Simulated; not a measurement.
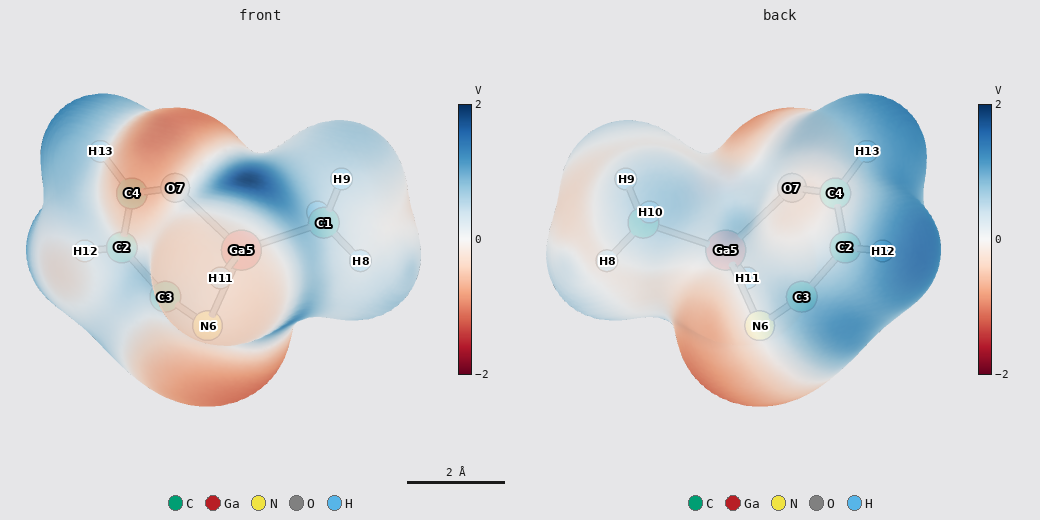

The picture shows: C₄H₆GaNO. The molecular electrostatic potential painted on the density surface at 0.002 e/bohr³, seen from the front and from behind; red is negative and blue positive.

Geometry: B3LYP-D3(BJ)/def2-SVP.

The calculation used isolated molecule in a Gaussian basis; Kohn-Sham density functional theory, functional PBE0.

```xyz
13

C    -0.7378   -1.6594   -1.0625
C    -1.9341    2.5424   -0.0907
C    -2.7947    1.4779   -0.3813
C    -0.7767    2.1042    0.5380
Ga   -1.5523   -0.7400    0.4692
N    -3.2408    0.3954   -0.4676
O    -0.5004    0.8850    0.8285
H    -1.3960   -2.4605   -1.4313
H     0.2272   -2.1057   -0.7742
H    -0.5625   -0.9420   -1.8781
H    -2.1613   -1.2053    1.8284
H    -2.1410    3.5839   -0.3217
H    -0.0192    2.8544    0.8197
```

**Describe the electrostatic potential map.**

The most negative region (about −1.0 V) lies over N6 and O7, the most positive (about +1.7 V) over Ga5.

The run behind this (13 atoms in its input) needed 12 s on 2 threads of Intel Xeon Platinum 8488C (Sapphire Rapids). The command was `dft run input.yaml --threads 2 --pin off --max-ram 5220MiB --events-out events.jsonl --progress --plain --runs-dir runs`. The host was shared, so the time is rough. The program was a development build.
